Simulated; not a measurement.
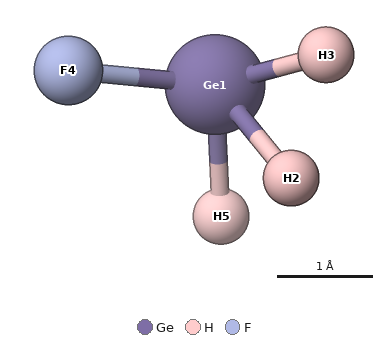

**Figure 1.** The starting structure (ball-and-stick view, seen at a tilt; atoms are numbered from 1 in the order of the input). Sticks mark near contacts. Bond lengths as drawn: F–Ge 1.75 Å and Ge–H 1.54 to 1.74 Å.

# GeH3F: molecular dynamics (part 1 of 4)

- system: GeH3F
- method: RKS PBE0/def2-SVP

It belongs to a series of runs on one base structure; here: dynamics from the highest image of the converged band. Figures and captions count atoms from 1; the log counts them from 0 in places.

### The program's output
```
Engine: dft, aarch64-unknown-linux-gnu
Functional definition: PBE0
  parameter a = 0.25
  parameter kappa = 0.804
  parameter beta = 0.06672455060314922
  exchange = (1 - a)*pbe_x(kappa = kappa, mu = beta*pi^2/3) + a*exact_x
  correlation = pbe_c(beta = beta)
649 factors; integrals over basis functions are off by at most 2.6e-4 eV
mean field evaluation 1: about -59261.2002 eV, gradient 3.2e1 eV
mean field evaluation 2: about -59257.8188 eV, gradient 5.7e1 eV
mean field evaluation 4: about -59262.7879 eV, gradient 1.9e0 eV
mean field evaluation 8: about -59262.8053 eV, gradient 3.7e-2 eV
mean field evaluation 16: about -59262.8053 eV, gradient 3.3e-5 eV
mean field -59262.80534773 eV, -2177.8679267567 hartree, gradient 3.3e-5 eV, S^2 0.000000; 0 other end points of the search recorded, 0 dependent functions left out
the calculation of the forces begins
reference -59262.80536813 eV, -2177.8679275064 hartree; 22, 22 occupied and 39, 39 virtual orbitals, 649 factors
md step     0: t =     0.00 fs  T =   300.0 K  F+E_penalty+E_count = -59262.80534773 eV  E_kin = 0.116334 eV  conserved = -59262.68901373 eV  (24 SCF iters)
these checks for a lower state are left out or cut short: starts, cluster_reference, orbital_swaps, neighbouring_geometries, increment
649 factors; integrals over basis functions are off by at most 2.6e-4 eV
mean field -59262.80426338 eV, -2177.8678869077 hartree, gradient 9.4e-6 eV, S^2 0.000000; 0 other end points of the search recorded, 0 dependent functions left out
the calculation of the forces begins
reference -59262.80428379 eV, -2177.8678876578 hartree; 22, 22 occupied and 39, 39 virtual orbitals, 649 factors
md step     1: t =     0.50 fs  T =   297.2 K  F+E_penalty+E_count = -59262.80426338 eV  E_kin = 0.115257 eV  conserved = -59262.68900610 eV  (29 SCF iters)
[... from here on the SCF iterations and repeated set-up lines of each step are left out, up to the last step ...]
md step     2: t =     1.00 fs  T =   291.1 K  F+E_penalty+E_count = -59262.80187656 eV  E_kin = 0.112894 eV  conserved = -59262.68898230 eV  (29 SCF iters)
md step     3: t =     1.50 fs  T =   282.7 K  F+E_penalty+E_count = -59262.79856587 eV  E_kin = 0.109620 eV  conserved = -59262.68894538 eV  (29 SCF iters)
md step     4: t =     2.00 fs  T =   273.4 K  F+E_penalty+E_count = -59262.79491824 eV  E_kin = 0.106018 eV  conserved = -59262.68889989 eV  (28 SCF iters)
md step     5: t =     2.50 fs  T =   265.1 K  F+E_penalty+E_count = -59262.79165347 eV  E_kin = 0.102801 eV  conserved = -59262.68885252 eV  (28 SCF iters)
md step     6: t =     3.00 fs  T =   259.7 K  F+E_penalty+E_count = -59262.78952353 eV  E_kin = 0.100714 eV  conserved = -59262.68880913 eV  (29 SCF iters)
md step     7: t =     3.50 fs  T =   259.0 K  F+E_penalty+E_count = -59262.78921436 eV  E_kin = 0.100439 eV  conserved = -59262.68877501 eV  (29 SCF iters)
md step     8: t =     4.00 fs  T =   264.4 K  F+E_penalty+E_count = -59262.79126677 eV  E_kin = 0.102514 eV  conserved = -59262.68875257 eV  (29 SCF iters)
md step     9: t =     4.50 fs  T =   276.7 K  F+E_penalty+E_count = -59262.79604027 eV  E_kin = 0.107299 eV  conserved = -59262.68874090 eV  (29 SCF iters)
md step    10: t =     5.00 fs  T =   296.5 K  F+E_penalty+E_count = -59262.80372774 eV  E_kin = 0.114992 eV  conserved = -59262.68873601 eV  (29 SCF iters)
md step    11: t =     5.50 fs  T =   324.1 K  F+E_penalty+E_count = -59262.81441795 eV  E_kin = 0.125686 eV  conserved = -59262.68873186 eV  (29 SCF iters)
md step    12: t =     6.00 fs  T =   359.7 K  F+E_penalty+E_count = -59262.82819083 eV  E_kin = 0.139469 eV  conserved = -59262.68872159 eV  (29 SCF iters)
md step    13: t =     6.50 fs  T =   403.6 K  F+E_penalty+E_count = -59262.84522490 eV  E_kin = 0.156526 eV  conserved = -59262.68869897 eV  (29 SCF iters)
md step    14: t =     7.00 fs  T =   457.1 K  F+E_penalty+E_count = -59262.86589584 eV  E_kin = 0.177236 eV  conserved = -59262.68866019 eV  (29 SCF iters)
md step    15: t =     7.50 fs  T =   521.5 K  F+E_penalty+E_count = -59262.89084606 eV  E_kin = 0.202243 eV  conserved = -59262.68860269 eV  (29 SCF iters)
md step    16: t =     8.00 fs  T =   599.6 K  F+E_penalty+E_count = -59262.92102131 eV  E_kin = 0.232494 eV  conserved = -59262.68852771 eV  (25 SCF iters)
md step    17: t =     8.50 fs  T =   694.3 K  F+E_penalty+E_count = -59262.95766119 eV  E_kin = 0.269222 eV  conserved = -59262.68843875 eV  (30 SCF iters)
md step    18: t =     9.00 fs  T =   809.5 K  F+E_penalty+E_count = -59263.00224734 eV  E_kin = 0.313905 eV  conserved = -59262.68834253 eV  (29 SCF iters)
md step    19: t =     9.50 fs  T =   949.4 K  F+E_penalty+E_count = -59263.05640432 eV  E_kin = 0.368155 eV  conserved = -59262.68824904 eV  (28 SCF iters)
md step    20: t =    10.00 fs  T =  1118.1 K  F+E_penalty+E_count = -59263.12175306 eV  E_kin = 0.433581 eV  conserved = -59262.68817179 eV  (28 SCF iters)
md step    21: t =    10.50 fs  T =  1319.3 K  F+E_penalty+E_count = -59263.19971775 eV  E_kin = 0.511592 eV  conserved = -59262.68812612 eV  (28 SCF iters)
md step    22: t =    11.00 fs  T =  1555.4 K  F+E_penalty+E_count = -59263.29130024 eV  E_kin = 0.603171 eV  conserved = -59262.68812920 eV  (28 SCF iters)
md step    23: t =    11.50 fs  T =  1827.4 K  F+E_penalty+E_count = -59263.39683778 eV  E_kin = 0.708641 eV  conserved = -59262.68819695 eV  (28 SCF iters)
md step    24: t =    12.00 fs  T =  2133.8 K  F+E_penalty+E_count = -59263.51577926 eV  E_kin = 0.827437 eV  conserved = -59262.68834202 eV  (28 SCF iters)
md step    25: t =    12.50 fs  T =  2470.3 K  F+E_penalty+E_count = -59263.64651891 eV  E_kin = 0.957951 eV  conserved = -59262.68856822 eV  (29 SCF iters)
md step    26: t =    13.00 fs  T =  2830.2 K  F+E_penalty+E_count = -59263.78634918 eV  E_kin = 1.097481 eV  conserved = -59262.68886821 eV  (28 SCF iters)
md step    27: t =    13.50 fs  T =  3203.8 K  F+E_penalty+E_count = -59263.93157416 eV  E_kin = 1.242353 eV  conserved = -59262.68922114 eV  (28 SCF iters)
md step    28: t =    14.00 fs  T =  3579.9 K  F+E_penalty+E_count = -59264.07779943 eV  E_kin = 1.388202 eV  conserved = -59262.68959765 eV  (27 SCF iters)
md step    29: t =    14.50 fs  T =  3946.6 K  F+E_penalty+E_count = -59264.22035511 eV  E_kin = 1.530394 eV  conserved = -59262.68996135 eV  (28 SCF iters)
md step    30: t =    15.00 fs  T =  4292.4 K  F+E_penalty+E_count = -59264.35479374 eV  E_kin = 1.664515 eV  conserved = -59262.69027844 eV  (26 SCF iters)
md step    31: t =    15.50 fs  T =  4607.8 K  F+E_penalty+E_count = -59264.47734658 eV  E_kin = 1.786820 eV  conserved = -59262.69052688 eV  (26 SCF iters)
md step    32: t =    16.00 fs  T =  4885.6 K  F+E_penalty+E_count = -59264.58523279 eV  E_kin = 1.894535 eV  conserved = -59262.69069786 eV  (26 SCF iters)
md step    33: t =    16.50 fs  T =  5121.4 K  F+E_penalty+E_count = -59264.67677141 eV  E_kin = 1.985975 eV  conserved = -59262.69079662 eV  (26 SCF iters)
md step    34: t =    17.00 fs  T =  5313.4 K  F+E_penalty+E_count = -59264.75128066 eV  E_kin = 2.060440 eV  conserved = -59262.69084091 eV  (26 SCF iters)
md step    35: t =    17.50 fs  T =  5461.8 K  F+E_penalty+E_count = -59264.80881954 eV  E_kin = 2.117968 eV  conserved = -59262.69085171 eV  (23 SCF iters)
md step    36: t =    18.00 fs  T =  5567.7 K  F+E_penalty+E_count = -59264.84987362 eV  E_kin = 2.159024 eV  conserved = -59262.69084961 eV  (28 SCF iters)
md step    37: t =    18.50 fs  T =  5632.6 K  F+E_penalty+E_count = -59264.87505783 eV  E_kin = 2.184210 eV  conserved = -59262.69084753 eV  (28 SCF iters)
md step    38: t =    19.00 fs  T =  5658.0 K  F+E_penalty+E_count = -59264.88492525 eV  E_kin = 2.194075 eV  conserved = -59262.69084982 eV  (27 SCF iters)
md step    39: t =    19.50 fs  T =  5645.1 K  F+E_penalty+E_count = -59264.87990706 eV  E_kin = 2.189055 eV  conserved = -59262.69085210 eV  (27 SCF iters)
md step    40: t =    20.00 fs  T =  5594.7 K  F+E_penalty+E_count = -59264.86037007 eV  E_kin = 2.169523 eV  conserved = -59262.69084692 eV  (27 SCF iters)
md step    41: t =    20.50 fs  T =  5508.1 K  F+E_penalty+E_count = -59264.82673666 eV  E_kin = 2.135912 eV  conserved = -59262.69082478 eV  (23 SCF iters)
md step    42: t =    21.00 fs  T =  5386.7 K  F+E_penalty+E_count = -59264.77962304 eV  E_kin = 2.088841 eV  conserved = -59262.69078212 eV  (22 SCF iters)
md step    43: t =    21.50 fs  T =  5232.9 K  F+E_penalty+E_count = -59264.71992415 eV  E_kin = 2.029208 eV  conserved = -59262.69071640 eV  (23 SCF iters)
md step    44: t =    22.00 fs  T =  5049.8 K  F+E_penalty+E_count = -59264.64884122 eV  E_kin = 1.958211 eV  conserved = -59262.69063031 eV  (22 SCF iters)
md step    45: t =    22.50 fs  T =  4841.2 K  F+E_penalty+E_count = -59264.56784479 eV  E_kin = 1.877314 eV  conserved = -59262.69053114 eV  (22 SCF iters)
md step    46: t =    23.00 fs  T =  4611.3 K  F+E_penalty+E_count = -59264.47859278 eV  E_kin = 1.788170 eV  conserved = -59262.69042296 eV  (23 SCF iters)
md step    47: t =    23.50 fs  T =  4364.7 K  F+E_penalty+E_count = -59264.38285284 eV  E_kin = 1.692540 eV  conserved = -59262.69031312 eV  (22 SCF iters)
md step    48: t =    24.00 fs  T =  4106.0 K  F+E_penalty+E_count = -59264.28241841 eV  E_kin = 1.592216 eV  conserved = -59262.69020285 eV  (23 SCF iters)
md step    49: t =    24.50 fs  T =  3839.7 K  F+E_penalty+E_count = -59264.17906403 eV  E_kin = 1.488969 eV  conserved = -59262.69009464 eV  (22 SCF iters)
md step    50: t =    25.00 fs  T =  3570.4 K  F+E_penalty+E_count = -59264.07450927 eV  E_kin = 1.384520 eV  conserved = -59262.68998948 eV  (22 SCF iters)
md step    51: t =    25.50 fs  T =  3302.1 K  F+E_penalty+E_count = -59263.97039632 eV  E_kin = 1.280507 eV  conserved = -59262.68988941 eV  (23 SCF iters)
md step    52: t =    26.00 fs  T =  3039.0 K  F+E_penalty+E_count = -59263.86826786 eV  E_kin = 1.178473 eV  conserved = -59262.68979536 eV  (24 SCF iters)
md step    53: t =    26.50 fs  T =  2784.7 K  F+E_penalty+E_count = -59263.76955515 eV  E_kin = 1.079847 eV  conserved = -59262.68970797 eV  (23 SCF iters)
md step    54: t =    27.00 fs  T =  2542.6 K  F+E_penalty+E_count = -59263.67558797 eV  E_kin = 0.985964 eV  conserved = -59262.68962433 eV  (23 SCF iters)
md step    55: t =    27.50 fs  T =  2316.1 K  F+E_penalty+E_count = -59263.58765787 eV  E_kin = 0.898121 eV  conserved = -59262.68953712 eV  (23 SCF iters)
md step    56: t =    28.00 fs  T =  2108.7 K  F+E_penalty+E_count = -59263.50716048 eV  E_kin = 0.817730 eV  conserved = -59262.68943093 eV  (24 SCF iters)
md step    57: t =    28.50 fs  T =  1925.2 K  F+E_penalty+E_count = -59263.43584316 eV  E_kin = 0.746557 eV  conserved = -59262.68928584 eV  (23 SCF iters)
md step    58: t =    29.00 fs  T =  1771.7 K  F+E_penalty+E_count = -59263.37611126 eV  E_kin = 0.687029 eV  conserved = -59262.68908260 eV  (24 SCF iters)
md step    59: t =    29.50 fs  T =  1656.8 K  F+E_penalty+E_count = -59263.33129758 eV  E_kin = 0.642483 eV  conserved = -59262.68881503 eV  (23 SCF iters)
md step    60: t =    30.00 fs  T =  1591.7 K  F+E_penalty+E_count = -59263.30572325 eV  E_kin = 0.617222 eV  conserved = -59262.68850136 eV  (23 SCF iters)
md step    61: t =    30.50 fs  T =  1588.9 K  F+E_penalty+E_count = -59263.30435324 eV  E_kin = 0.616156 eV  conserved = -59262.68819693 eV  (23 SCF iters)
md step    62: t =    31.00 fs  T =  1660.5 K  F+E_penalty+E_count = -59263.33191055 eV  E_kin = 0.643923 eV  conserved = -59262.68798761 eV  (24 SCF iters)
md step    63: t =    31.50 fs  T =  1814.4 K  F+E_penalty+E_count = -59263.39155636 eV  E_kin = 0.703593 eV  conserved = -59262.68796381 eV  (23 SCF iters)
md step    64: t =    32.00 fs  T =  2051.0 K  F+E_penalty+E_count = -59263.48351815 eV  E_kin = 0.795331 eV  conserved = -59262.68818723 eV  (22 SCF iters)
md step    65: t =    32.50 fs  T =  2361.0 K  F+E_penalty+E_count = -59263.60419019 eV  E_kin = 0.915534 eV  conserved = -59262.68865585 eV  (21 SCF iters)
md step    66: t =    33.00 fs  T =  2725.4 K  F+E_penalty+E_count = -59263.74615326 eV  E_kin = 1.056844 eV  conserved = -59262.68930895 eV  (23 SCF iters)
md step    67: t =    33.50 fs  T =  3118.0 K  F+E_penalty+E_count = -59263.89914036 eV  E_kin = 1.209102 eV  conserved = -59262.69003867 eV  (22 SCF iters)
md step    68: t =    34.00 fs  T =  3509.5 K  F+E_penalty+E_count = -59264.05166510 eV  E_kin = 1.360931 eV  conserved = -59262.69073406 eV  (22 SCF iters)
md step    69: t =    34.50 fs  T =  3871.9 K  F+E_penalty+E_count = -59264.19274227 eV  E_kin = 1.501436 eV  conserved = -59262.69130584 eV  (23 SCF iters)
md step    70: t =    35.00 fs  T =  4181.7 K  F+E_penalty+E_count = -59264.31327749 eV  E_kin = 1.621577 eV  conserved = -59262.69170038 eV  (23 SCF iters)
md step    71: t =    35.50 fs  T =  4422.7 K  F+E_penalty+E_count = -59264.40693276 eV  E_kin = 1.715037 eV  conserved = -59262.69189609 eV  (23 SCF iters)
md step    72: t =    36.00 fs  T =  4586.5 K  F+E_penalty+E_count = -59264.47046337 eV  E_kin = 1.778560 eV  conserved = -59262.69190385 eV  (22 SCF iters)
md step    73: t =    36.50 fs  T =  4672.3 K  F+E_penalty+E_count = -59264.50357869 eV  E_kin = 1.811825 eV  conserved = -59262.69175402 eV  (23 SCF iters)
md step    74: t =    37.00 fs  T =  4685.6 K  F+E_penalty+E_count = -59264.50847225 eV  E_kin = 1.816983 eV  conserved = -59262.69148972 eV  (22 SCF iters)
md step    75: t =    37.50 fs  T =  4636.7 K  F+E_penalty+E_count = -59264.48916435 eV  E_kin = 1.798008 eV  conserved = -59262.69115672 eV  (24 SCF iters)
md step    76: t =    38.00 fs  T =  4538.7 K  F+E_penalty+E_count = -59264.45079982 eV  E_kin = 1.760004 eV  conserved = -59262.69079610 eV  (27 SCF iters)
md step    77: t =    38.50 fs  T =  4406.0 K  F+E_penalty+E_count = -59264.39899826 eV  E_kin = 1.708555 eV  conserved = -59262.69044327 eV  (27 SCF iters)
md step    78: t =    39.00 fs  T =  4252.9 K  F+E_penalty+E_count = -59264.33930770 eV  E_kin = 1.649185 eV  conserved = -59262.69012262 eV  (28 SCF iters)
md step    79: t =    39.50 fs  T =  4092.4 K  F+E_penalty+E_count = -59264.27679463 eV  E_kin = 1.586942 eV  conserved = -59262.68985286 eV  (27 SCF iters)
md step    80: t =    40.00 fs  T =  3935.5 K  F+E_penalty+E_count = -59264.21575219 eV  E_kin = 1.526109 eV  conserved = -59262.68964281 eV  (27 SCF iters)
md step    81: t =    40.50 fs  T =  3790.9 K  F+E_penalty+E_count = -59264.15952983 eV  E_kin = 1.470031 eV  conserved = -59262.68949889 eV  (27 SCF iters)
md step    82: t =    41.00 fs  T =  3664.5 K  F+E_penalty+E_count = -59264.11043736 eV  E_kin = 1.421015 eV  conserved = -59262.68942215 eV  (28 SCF iters)
md step    83: t =    41.50 fs  T =  3559.5 K  F+E_penalty+E_count = -59264.06971975 eV  E_kin = 1.380309 eV  conserved = -59262.68941069 eV  (27 SCF iters)
md step    84: t =    42.00 fs  T =  3476.5 K  F+E_penalty+E_count = -59264.03757643 eV  E_kin = 1.348114 eV  conserved = -59262.68946215 eV  (27 SCF iters)
md step    85: t =    42.50 fs  T =  3413.4 K  F+E_penalty+E_count = -59264.01321088 eV  E_kin = 1.323641 eV  conserved = -59262.68957033 eV  (27 SCF iters)
md step    86: t =    43.00 fs  T =  3365.8 K  F+E_penalty+E_count = -59263.99492568 eV  E_kin = 1.305199 eV  conserved = -59262.68972620 eV  (27 SCF iters)
md step    87: t =    43.50 fs  T =  3327.5 K  F+E_penalty+E_count = -59263.98026352 eV  E_kin = 1.290346 eV  conserved = -59262.68991771 eV  (28 SCF iters)
md step    88: t =    44.00 fs  T =  3290.7 K  F+E_penalty+E_count = -59263.96620522 eV  E_kin = 1.276078 eV  conserved = -59262.69012744 eV  (27 SCF iters)
md step    89: t =    44.50 fs  T =  3247.0 K  F+E_penalty+E_count = -59263.94944318 eV  E_kin = 1.259112 eV  conserved = -59262.69033119 eV  (27 SCF iters)
md step    90: t =    45.00 fs  T =  3188.0 K  F+E_penalty+E_count = -59263.92674415 eV  E_kin = 1.236240 eV  conserved = -59262.69050416 eV  (27 SCF iters)
md step    91: t =    45.50 fs  T =  3106.8 K  F+E_penalty+E_count = -59263.89536762 eV  E_kin = 1.204755 eV  conserved = -59262.69061215 eV  (27 SCF iters)
md step    92: t =    46.00 fs  T =  2998.9 K  F+E_penalty+E_count = -59263.85355606 eV  E_kin = 1.162929 eV  conserved = -59262.69062684 eV  (27 SCF iters)
md step    93: t =    46.50 fs  T =  2863.7 K  F+E_penalty+E_count = -59263.80100669 eV  E_kin = 1.110486 eV  conserved = -59262.69052095 eV  (24 SCF iters)
md step    94: t =    47.00 fs  T =  2705.2 K  F+E_penalty+E_count = -59263.73928576 eV  E_kin = 1.049008 eV  conserved = -59262.69027780 eV  (27 SCF iters)
md step    95: t =    47.50 fs  T =  2532.8 K  F+E_penalty+E_count = -59263.67208636 eV  E_kin = 0.982185 eV  conserved = -59262.68990086 eV  (27 SCF iters)
md step    96: t =    48.00 fs  T =  2361.7 K  F+E_penalty+E_count = -59263.60522262 eV  E_kin = 0.915811 eV  conserved = -59262.68941160 eV  (28 SCF iters)
md step    97: t =    48.50 fs  T =  2211.2 K  F+E_penalty+E_count = -59263.54630147 eV  E_kin = 0.857444 eV  conserved = -59262.68885729 eV  (27 SCF iters)
md step    98: t =    49.00 fs  T =  2103.4 K  F+E_penalty+E_count = -59263.50398844 eV  E_kin = 0.815674 eV  conserved = -59262.68831472 eV  (28 SCF iters)
md step    99: t =    49.50 fs  T =  2060.2 K  F+E_penalty+E_count = -59263.48680598 eV  E_kin = 0.798918 eV  conserved = -59262.68788832 eV  (28 SCF iters)
md step   100: t =    50.00 fs  T =  2098.6 K  F+E_penalty+E_count = -59263.50149817 eV  E_kin = 0.813803 eV  conserved = -59262.68769538 eV  (27 SCF iters)
md step   101: t =    50.50 fs  T =  2226.5 K  F+E_penalty+E_count = -59263.55122106 eV  E_kin = 0.863391 eV  conserved = -59262.68782986 eV  (28 SCF iters)
md step   102: t =    51.00 fs  T =  2439.0 K  F+E_penalty+E_count = -59263.63411167 eV  E_kin = 0.945795 eV  conserved = -59262.68831647 eV  (28 SCF iters)
md step   103: t =    51.50 fs  T =  2717.6 K  F+E_penalty+E_count = -59263.74291365 eV  E_kin = 1.053830 eV  conserved = -59262.68908317 eV  (28 SCF iters)
md step   104: t =    52.00 fs  T =  3032.9 K  F+E_penalty+E_count = -59263.86606212 eV  E_kin = 1.176086 eV  conserved = -59262.68997579 eV  (27 SCF iters)
md step   105: t =    52.50 fs  T =  3350.4 K  F+E_penalty+E_count = -59263.99001289 eV  E_kin = 1.299204 eV  conserved = -59262.69080844 eV  (27 SCF iters)
md step   106: t =    53.00 fs  T =  3637.6 K  F+E_penalty+E_count = -59264.10203820 eV  E_kin = 1.410607 eV  conserved = -59262.69143169 eV  (27 SCF iters)
md step   107: t =    53.50 fs  T =  3870.1 K  F+E_penalty+E_count = -59264.19252534 eV  E_kin = 1.500755 eV  conserved = -59262.69177033 eV  (27 SCF iters)
md step   108: t =    54.00 fs  T =  4034.1 K  F+E_penalty+E_count = -59264.25618032 eV  E_kin = 1.564355 eV  conserved = -59262.69182537 eV  (28 SCF iters)
md step   109: t =    54.50 fs  T =  4127.1 K  F+E_penalty+E_count = -59264.29207605 eV  E_kin = 1.600425 eV  conserved = -59262.69165098 eV  (27 SCF iters)
md step   110: t =    55.00 fs  T =  4155.8 K  F+E_penalty+E_count = -59264.30287207 eV  E_kin = 1.611547 eV  conserved = -59262.69132515 eV  (28 SCF iters)
md step   111: t =    55.50 fs  T =  4133.1 K  F+E_penalty+E_count = -59264.29364476 eV  E_kin = 1.602719 eV  conserved = -59262.69092587 eV  (25 SCF iters)
md step   112: t =    56.00 fs  T =  4074.9 K  F+E_penalty+E_count = -59264.27069007 eV  E_kin = 1.580174 eV  conserved = -59262.69051563 eV  (28 SCF iters)
md step   113: t =    56.50 fs  T =  3998.1 K  F+E_penalty+E_count = -59264.24052059 eV  E_kin = 1.550378 eV  conserved = -59262.69014247 eV  (27 SCF iters)
```

Time and hardware: the PBE0/def2-SVP dynamics run behind this (5 atoms in its input) took 4.6 min of wall time on one thread of Arm Neoverse V2, with a peak memory of 0.11 GiB. Launch command: `dft run input.yaml --threads 1 --pin off --max-ram 2048MiB --backend cpu --events-out ev --progress --plain --runs-dir out`. The host was shared, and the program was a development build.
